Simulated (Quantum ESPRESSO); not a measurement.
# CaO(001) films on Ta(100): a series in the number of film layers, part 2 of 9

What law, if any, do the results for CaO(001) films on Ta(100) follow against the number of film layers?

Quantum ESPRESSO 7.5; plane-wave DFT, PBE, GBRV ultrasoft pseudopotentials.

So far. Step 2 (Variable-cell relaxation of the reference):  The last row is no step: it is a fresh SCF in the final cell with a new plane-wave basis, -0 meV from the row before.

### 3. Relaxation with pw.x, 0 layers

What the set-up leaves free in this member is relaxed.

System of this step: Ta(100), 4 layers. The cell holds 4 atoms: 4 Ta. Its edges and angles: a = 3.317 Å, b = 3.317 Å, c = 20.005 Å, α = 90.0°, β = 90.0°, γ = 90.0°. It derives from Ta. Vacuum lies along c.

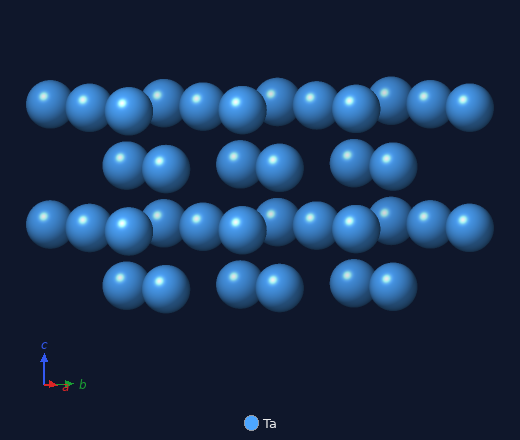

The cell of this step (tantalum blue). 2×3×1 cells are drawn. Some periodic images of atoms are drawn too.

m0.relax.in

```
&control
  prefix = 'm0.relax'
  outdir = './out'
  pseudo_dir = './pseudo'
  nstep = 90
  forc_conv_thr = 0.0003
  calculation = 'relax'
/
&system
  ibrav = 0
  nat = 4
  ntyp = 1
  ecutwfc = 40
  ecutrho = 200
  occupations = 'smearing'
  smearing = 'mv'
  degauss = 0.02
/
&electrons
  conv_thr = 1e-09
  mixing_beta = 0.3
  electron_maxstep = 120
  mixing_mode = 'local-TF'
/
&ions
/
ATOMIC_SPECIES
  Ta  180.9479  ta_pbe_v1.uspp.F.UPF
CELL_PARAMETERS angstrom
  3.31666479800000 0.00000000000000 0.00000000000000
  0.00000000000000 3.31666479800000 0.00000000000000
  0.00000000000000 0.00000000000000 20.00520020908459
ATOMIC_POSITIONS crystal
  Ta  0.500000000000 0.500000000000 0.375657400451
  Ta  0.000000000000 0.000000000000 0.458552466817 0 0 0
  Ta  0.500000000000 0.500000000000 0.541447533183 0 0 0
  Ta  0.000000000000 0.000000000000 0.624342599549
K_POINTS automatic
  8 8 1 0 0 0
```

On the command line:

```bash
> OMP_NUM_THREADS=1 mpirun -n 8 pw.x -nk 4 -in m0.relax.in > m0.relax.out
```

Output:

```text
[banner, memory and clock lines left out]
Program PWSCF v.7.5 starts

          URL

     Message from routine setup:
     using ibrav=0 with symmetry is DISCOURAGED, use correct ibrav instead

     bravais-lattice index     =            0
     lattice parameter (alat)  =       6.2676  a.u.
     unit-cell volume          =    1485.0554 (a.u.)^3
     number of atoms/cell      =            4
     number of atomic types    =            1
     number of electrons       =        52.00
     number of Kohn-Sham states=           31
     kinetic-energy cutoff     =      40.0000  Ry
     charge density cutoff     =     200.0000  Ry
     scf convergence threshold =      1.0E-09
     mixing beta               =       0.3000
     number of iterations used =            8  local-TF  mixing
     energy convergence thresh.=      1.0E-04
     force convergence thresh. =      3.0E-04
     Exchange-correlation= SLA  PW   PBE  PBE
                           (   1   4   3   4   0   0   0)
     nstep                     =           90

     celldm(1)=   6.267588  celldm(2)=   0.000000  celldm(3)=   0.000000
     celldm(4)=   0.000000  celldm(5)=   0.000000  celldm(6)=   0.000000

     crystal axes: (cart. coord. in units of alat)
               a(1) = (   1.000000   0.000000   0.000000 )
               a(2) = (   0.000000   1.000000   0.000000 )
               a(3) = (   0.000000   0.000000   6.031722 )

     reciprocal axes: (cart. coord. in units 2 pi/alat)
               b(1) = (  1.000000  0.000000  0.000000 )
               b(2) = (  0.000000  1.000000  0.000000 )
               b(3) = (  0.000000  0.000000  0.165790 )

     PseudoPot. # 1 for Ta read from file:
     ./pseudo/ta_pbe_v1.uspp.F.UPF
     Pseudo is Ultrasoft + core correction, Zval = 13.0
     Generated by new atomic code, or converted to UPF format
     Using radial grid of  921 points,  7 beta functions with:
                l(1) =   0
                l(2) =   0
                l(3) =   1
                l(4) =   1
                l(5) =   2
                l(6) =   2
                l(7) =   3
     Q(r) pseudized with  6 coefficients,  rinner =    1.300   1.300   1.300
                                                       1.300   1.300   1.300
                                                       1.300

     atomic species   valence    mass     pseudopotential
     Ta               13.00   180.94790     Ta( 1.00)

     16 Sym. Ops., with inversion, found ( 8 have fractional translation)

   Cartesian axes

     site n.     atom                  positions (alat units)
         1        Ta     tau(   1) = (   0.5000000   0.5000000   2.2658610  )
         2        Ta     tau(   2) = (   0.0000000   0.0000000   2.7658610  )
         3        Ta     tau(   3) = (   0.5000000   0.5000000   3.2658610  )
         4        Ta     tau(   4) = (   0.0000000   0.0000000   3.7658610  )

     number of k points=    15  Marzari-Vanderbilt smearing, width (Ry)=  0.0200
                       cart. coord. in units 2pi/alat
        k(    1) = (   0.0000000   0.0000000   0.0000000), wk =   0.0312500
        k(    2) = (   0.0000000   0.1250000   0.0000000), wk =   0.1250000
        k(    3) = (   0.0000000   0.2500000   0.0000000), wk =   0.1250000
        k(    4) = (   0.0000000   0.3750000   0.0000000), wk =   0.1250000
        k(    5) = (   0.0000000  -0.5000000   0.0000000), wk =   0.0625000
        k(    6) = (   0.1250000   0.1250000   0.0000000), wk =   0.1250000
        k(    7) = (   0.1250000   0.2500000   0.0000000), wk =   0.2500000
        k(    8) = (   0.1250000   0.3750000   0.0000000), wk =   0.2500000
        k(    9) = (   0.1250000  -0.5000000   0.0000000), wk =   0.1250000
        k(   10) = (   0.2500000   0.2500000   0.0000000), wk =   0.1250000
        k(   11) = (   0.2500000   0.3750000   0.0000000), wk =   0.2500000
        k(   12) = (   0.2500000  -0.5000000   0.0000000), wk =   0.1250000
        k(   13) = (   0.3750000   0.3750000   0.0000000), wk =   0.1250000
        k(   14) = (   0.3750000  -0.5000000   0.0000000), wk =   0.1250000
        k(   15) = (  -0.5000000  -0.5000000   0.0000000), wk =   0.0312500

     Dense  grid:    70767 G-vectors     FFT dimensions: (  30,  30, 180)

     Smooth grid:    50737 G-vectors     FFT dimensions: (  30,  30, 160)

     Initial potential from superposition of free atoms

     starting charge      51.9956, renormalised to      52.0000

     negative rho (up, down):  3.734E-01 0.000E+00
     Starting wfcs are   52 randomized atomic wfcs

     per-process dynamical memory:    35.8 Mb

     Self-consistent Calculation

     iteration #  1     ecut=    40.00 Ry     beta= 0.30
     Davidson diagonalization with overlap
     ethr =  1.00E-02,  avg # of iterations =  2.0

     negative rho (up, down):  3.753E-01 0.000E+00

     total energy              =    -567.37119134 Ry
     estimated scf accuracy    <       3.26286703 Ry

     iteration #  2     ecut=    40.00 Ry     beta= 0.30
     Davidson diagonalization with overlap
     ethr =  6.27E-03,  avg # of iterations =  1.0

     negative rho (up, down):  3.839E-01 0.000E+00

     total energy              =    -566.89926286 Ry
     estimated scf accuracy    <       2.11361910 Ry

     iteration #  3     ecut=    40.00 Ry     beta= 0.30
     Davidson diagonalization with overlap
     ethr =  4.06E-03,  avg # of iterations =  4.1

     negative rho (up, down):  3.777E-01 0.000E+00

     total energy              =    -566.82117984 Ry
     estimated scf accuracy    <       2.50698658 Ry

     iteration #  4     ecut=    40.00 Ry     beta= 0.30
     Davidson diagonalization with overlap
     ethr =  4.06E-03,  avg # of iterations =  3.1

     negative rho (up, down):  3.775E-01 0.000E+00

     total energy              =    -567.39497195 Ry
     estimated scf accuracy    <       1.38406419 Ry

     iteration #  5     ecut=    40.00 Ry     beta= 0.30
     Davidson diagonalization with overlap
     ethr =  2.66E-03,  avg # of iterations =  1.3

     negative rho (up, down):  3.845E-01 0.000E+00

     total energy              =    -567.16889921 Ry
     estimated scf accuracy    <       1.52830682 Ry

     iteration #  6     ecut=    40.00 Ry     beta= 0.30
     Davidson diagonalization with overlap
     ethr =  2.66E-03,  avg # of iterations =  1.2

     negative rho (up, down):  3.850E-01 0.000E+00

     total energy              =    -567.23700483 Ry
     estimated scf accuracy    <       0.13355863 Ry

     iteration #  7     ecut=    40.00 Ry     beta= 0.30
     Davidson diagonalization with overlap
     ethr =  2.57E-04,  avg # of iterations =  3.8

[...]
negative rho (up, down):  3.910E-01 0.000E+00

     total energy              =    -567.24018164 Ry
     estimated scf accuracy    <          9.5E-11 Ry

     iteration # 15     ecut=    40.00 Ry     beta= 0.30
     Davidson diagonalization with overlap
     ethr =  1.00E-13,  avg # of iterations =  1.7

     negative rho (up, down):  3.910E-01 0.000E+00

     total energy              =    -567.24018164 Ry
     estimated scf accuracy    <          1.9E-11 Ry

     iteration # 16     ecut=    40.00 Ry     beta= 0.30
     Davidson diagonalization with overlap
     ethr =  1.00E-13,  avg # of iterations =  2.6

     negative rho (up, down):  3.910E-01 0.000E+00

     End of self-consistent calculation

          k = 0.0000 0.0000 0.0000 (  6309 PWs)   bands (ev):

   -64.3766 -64.3752 -63.5289 -63.4349 -30.9765 -30.9314 -30.8092 -30.8092
   -30.7695 -30.7695 -30.2071 -30.0166 -30.0166 -29.7674 -29.6629 -29.6629
    -3.6311  -1.5758  -0.0828   0.3173   0.5829   1.2148   3.6729   3.8467
     4.0271   4.2238   4.3005   4.3005   4.4041   4.4041   5.2995

          k = 0.0000 0.1250 0.0000 (  6333 PWs)   bands (ev):

   -64.3748 -64.3736 -63.5251 -63.4381 -30.9942 -30.9355 -30.8292 -30.8247
   -30.7926 -30.7588 -30.1745 -30.0654 -30.0148 -29.7306 -29.6874 -29.6852
    -3.3119  -1.3578   0.1134   0.5243   0.5723   1.4264   3.3644   3.6187
     3.6344   3.8076   3.9311   4.6408   4.6419   4.6994   4.8489

          k = 0.0000 0.2500 0.0000 (  6381 PWs)   bands (ev):

   -64.3705 -64.3697 -63.5143 -63.4475 -31.0314 -30.9727 -30.9110 -30.8881
   -30.7515 -30.7321 -30.1345 -30.1340 -30.0053 -29.7462 -29.7258 -29.6855
    -2.4372  -0.8704   0.3059   0.4452   1.1494   2.3391   2.9044   2.9637
     2.9892   3.5158   4.1320   4.2847   4.6170   5.1032   5.2376

          k = 0.0000 0.3750 0.0000 (  6380 PWs)   bands (ev):

   -64.3662 -64.3658 -63.4983 -63.4621 -31.0628 -31.0488 -30.9549 -30.9486
   -30.7089 -30.7027 -30.1655 -30.1405 -29.9752 -29.8308 -29.7239 -29.6744
    -1.2962  -0.5350   0.0950   0.6058   1.7827   2.4496   2.4894   2.9141
     3.1997   3.5966   3.8994   4.2174   4.6548   5.4745   5.7732

          k = 0.0000-0.5000 0.0000 (  6376 PWs)   bands (ev):

   -64.3643 -64.3643 -63.4799 -63.4799 -31.0780 -31.0780 -30.9733 -30.9733
   -30.6904 -30.6904 -30.1624 -30.1624 -29.9148 -29.9148 -29.6944 -29.6944
    -0.5859  -0.5859   0.3405   0.3405   2.2906   2.2906   2.3241   2.3241
     3.7294   3.7294   3.8875   3.8875   5.2511   5.2511   6.1723

          k = 0.1250 0.1250 0.0000 (  6375 PWs)   bands (ev):

   -64.3732 -64.3721 -63.5214 -63.4410 -31.0007 -30.9390 -30.8477 -30.8180
   -30.8020 -30.7956 -30.1628 -30.0586 -30.0429 -29.7364 -29.7145 -29.6701
    -3.0021  -1.1137   0.3637   0.6854   0.7498   1.4228   3.0528   3.2460
     3.2466   4.0745   4.0921   4.2333   4.5134   4.5330   5.1248

          k = 0.1250 0.2500 0.0000 (  6348 PWs)   bands (ev):

   -64.3691 -64.3684 -63.5110 -63.4494 -31.0241 -30.9632 -30.9029 -30.9012
   -30.7843 -30.7753 -30.1639 -30.1100 -30.0163 -29.7792 -29.6951 -29.6941
    -2.1579  -0.5598   0.6178   0.7737   1.2249   2.0780   2.4095   2.9358
     2.9669   3.5129   4.0091   4.0559   4.3829   4.8257   5.3298

          k = 0.1250 0.3750 0.0000 (  6343 PWs)   bands (ev):

   -64.3651 -64.3647 -63.4959 -63.4625 -31.0500 -31.0278 -30.9629 -30.9524
   -30.7540 -30.7430 -30.1870 -30.1599 -29.9598 -29.8166 -29.7199 -29.6955
    -1.0548  -0.1882   0.3897   0.9069   1.6399   2.2138   2.2893   2.6760
     3.3095   3.5021   4.0317   4.1168   4.2869   5.2782   5.7812

          k = 0.1250-0.5000 0.0000 (  6330 PWs)   bands (ev):

   -64.3633 -64.3633 -63.4788 -63.4788 -31.0600 -31.0600 -30.9791 -30.9791
   -30.7340 -30.7340 -30.1889 -30.1889 -29.8866 -29.8866 -29.7104 -29.7104
    -0.2830  -0.2830   0.5546   0.5546   2.0537   2.0537   2.1698   2.1698
     3.7745   3.7745   4.1783   4.1783   4.8095   4.8095   6.0626

          k = 0.2500 0.2500 0.0000 (  6327 PWs)   bands (ev):

   -64.3657 -64.3652 -63.5022 -63.4549 -31.0167 -30.9597 -30.9413 -30.8794
   -30.8660 -30.8321 -30.2272 -30.1026 -30.0010 -29.8023 -29.7186 -29.6852
    -1.4281   0.2033   1.1870   1.3276   1.5551   1.8559   1.8805   2.6165
     2.7462   3.0258   3.6519   4.1966   4.3288   4.6555   5.3943

          k = 0.2500 0.3750 0.0000 (  6337 PWs)   bands (ev):

   -64.3623 -64.3621 -63.4897 -63.4641 -31.0238 -30.9917 -30.9843 -30.9656
   -30.8351 -30.8342 -30.2565 -30.1546 -29.9373 -29.8284 -29.7367 -29.7049
    -0.5454   0.6811   1.0252   1.0843   1.7639   2.0998   2.1697   2.4007
     2.7946   3.1543   3.8142   4.4214   4.4634   4.8275   5.8460

          k = 0.2500-0.5000 0.0000 (  6328 PWs)   bands (ev):

   -64.3608 -64.3608 -63.4762 -63.4762 -31.0195 -31.0195 -31.0039 -31.0039
   -30.8233 -30.8233 -30.2201 -30.2201 -29.8745 -29.8745 -29.7302 -29.7302
     0.2020   0.2020   0.9842   0.9842   1.8530   1.8530   2.3180   2.3180
     3.3589   3.3589   4.2227   4.2227   4.9190   4.9190   5.9894

          k = 0.3750 0.3750 0.0000 (  6317 PWs)   bands (ev):

   -64.3596 -64.3594 -63.4815 -63.4676 -31.0362 -31.0153 -31.0072 -30.9577
   -30.8900 -30.8699 -30.2653 -30.1584 -29.9531 -29.8814 -29.7403 -29.6993
    -0.2015   0.4272   1.5472   1.7080   1.8419   2.1669   2.2390   2.4783
     2.7781   2.7784   4.2354   4.8571   4.9158   5.0666   5.9986

          k = 0.3750-0.5000 0.0000 (  6318 PWs)   bands (ev):

   -64.3584 -64.3584 -63.4735 -63.4735 -31.0499 -31.0499 -30.9919 -30.9919
   -30.8764 -30.8764 -30.2084 -30.2084 -29.9408 -29.9408 -29.7150 -29.7150
     0.0462   0.0462   1.6552   1.6552   1.9434   1.9434   2.5028   2.5028
     2.9323   2.9323   4.8229   4.8229   5.5859   5.5859   6.2024

          k =-0.5000-0.5000 0.0000 (  6296 PWs)   bands (ev):

   -64.3574 -64.3574 -63.4725 -63.4725 -31.0757 -31.0757 -30.9901 -30.9901
   -30.8821 -30.8821 -30.1807 -30.1807 -29.9942 -29.9942 -29.7049 -29.7049
    -0.0745  -0.0745   1.8037   1.8037   2.0986   2.0986   2.2242   2.2242
     3.1311   3.1311   5.5333   5.5333   6.2358   6.2358   6.3193

     the Fermi energy is     3.8253 ev

!    total energy              =    -567.24018164 Ry
     estimated scf accuracy    <          3.9E-12 Ry
     smearing contrib. (-TS)   =      -0.00094047 Ry
     internal energy E=F+TS    =    -567.23924118 Ry

     The total energy is F=E-TS. E is the sum of the following terms:
     one-electron contribution =   -2640.75870561 Ry
     hartree contribution      =    1317.02236082 Ry
     xc contribution           =    -168.66654439 Ry
     ewald contribution        =     925.16364800 Ry

     convergence has been achieved in  16 iterations

     negative rho (up, down):  3.910E-01 0.000E+00

     Forces acting on atoms (cartesian axes, Ry/au):

     atom    1 type  1   force =     0.00000000    0.00000000    0.00001407
     atom    2 type  1   force =     0.00000000    0.00000000   -0.00412972
     atom    3 type  1   force =     0.00000000    0.00000000    0.00412972
     atom    4 type  1   force =     0.00000000    0.00000000   -0.00001407

     Total force =     0.000020     Total SCF correction =     0.000008
     SCF correction compared to forces is large: reduce conv_thr to get better values
     Energy error            =      1.2E-06 Ry
     Gradient error          =      1.4E-05 Ry/Bohr

     bfgs converged in   7 scf cycles and   6 bfgs steps
     (criteria: energy <  1.0E-04 Ry, force <  3.0E-04 Ry/Bohr)

     End of BFGS Geometry Optimization

     Final energy             =    -567.2401816411 Ry

     File ./out/m0.relax.bfgs deleted, as requested
Begin final coordinates

ATOMIC_POSITIONS (crystal)
Ta               0.5000000000        0.5000000000        0.3828234368
Ta               0.0000000000        0.0000000000        0.4585524668    0   0   0
Ta               0.5000000000        0.5000000000        0.5414475332    0   0   0
Ta               0.0000000000        0.0000000000        0.6171765632
End final coordinates

     XML data file, charge density, pseudopotentials, collected wavefunctions

                                        0.00s GPU  (    2983 calls)
```

Run time: 2.8 min. Hardware: 8 MPI ranks of Arm Neoverse V2, shared host; peak memory 0.94 GiB; 23 min of CPU time.

Step by step:

| step | energy less that of the first step (eV) | largest force (eV/Å) |
| --- | --- | --- |
| 1 | 0.0000 | 0.9622 |
| 2 | -0.0357 | 0.8381 |
| 3 | -0.0692 | 0.6994 |
| 4 | -0.1080 | 0.4871 |
| 5 | -0.1394 | 0.1488 |
| 6 | -0.1424 | 0.0110 |
| 7 | -0.1424 | 0.0004 |

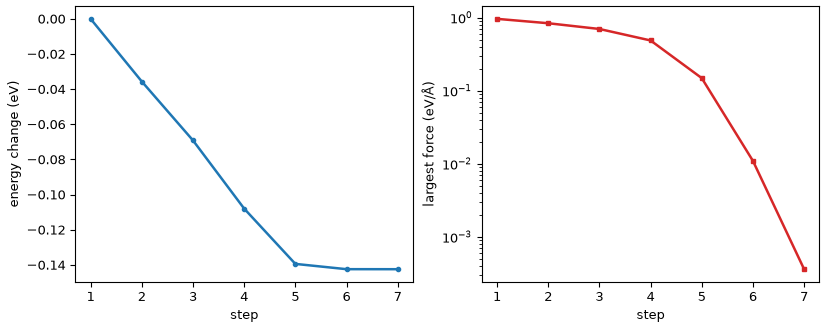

Energy and largest force along the relaxation.

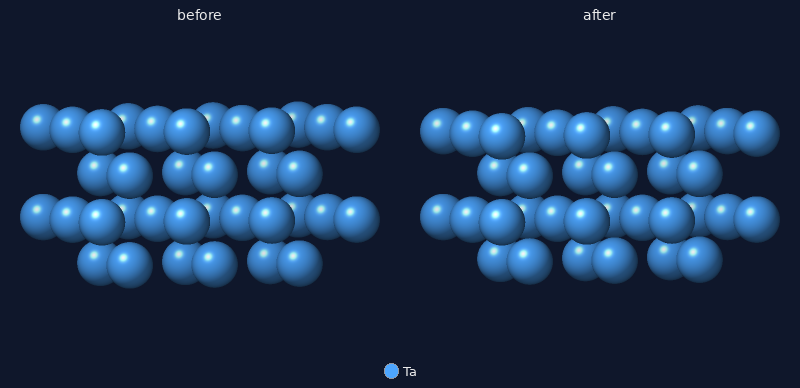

Before and after, at one scale.

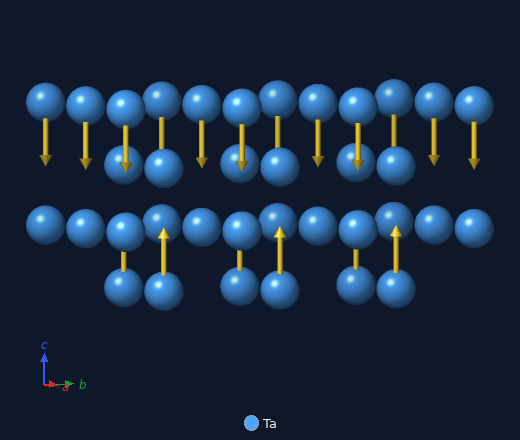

Displacements in the relaxation, exaggerated; the longest in the cell stands for 0.14 Å. 2×3×1 cells are drawn. Some periodic images of atoms are drawn too.

The atoms that moved most (Å):

| atom | dx | dy | dz | length |
| --- | --- | --- | --- | --- |
| Ta1 | 0.000 | 0.000 | 0.143 | 0.143 |
| Ta4 | 0.000 | 0.000 | -0.143 | 0.143 |

The relaxation lowers the energy by 36 meV an atom. On the free atoms the largest force ends at 0.000 eV/Å.

This step gave:

* free energy: -7717.6958 eV
* Fermi energy: 3.825 eV

[end of part 2 of 9]

[Logs are printed without paths, hosts, clocks, repeated set-up lines and the standing remarks that a program may print on its own settings, such as how far it seeks lower states.]

[Hosts, paths, dates, database ids (printed as entryN), source tags and the programs' standing remarks are cut or masked in the printed files.]

[Maps of the electrostatic potential energy from the unnamed code leave out the sawtooth potential of an applied field or a dipole correction, so their vacuum need not be flat; planar profiles and work functions include it.]
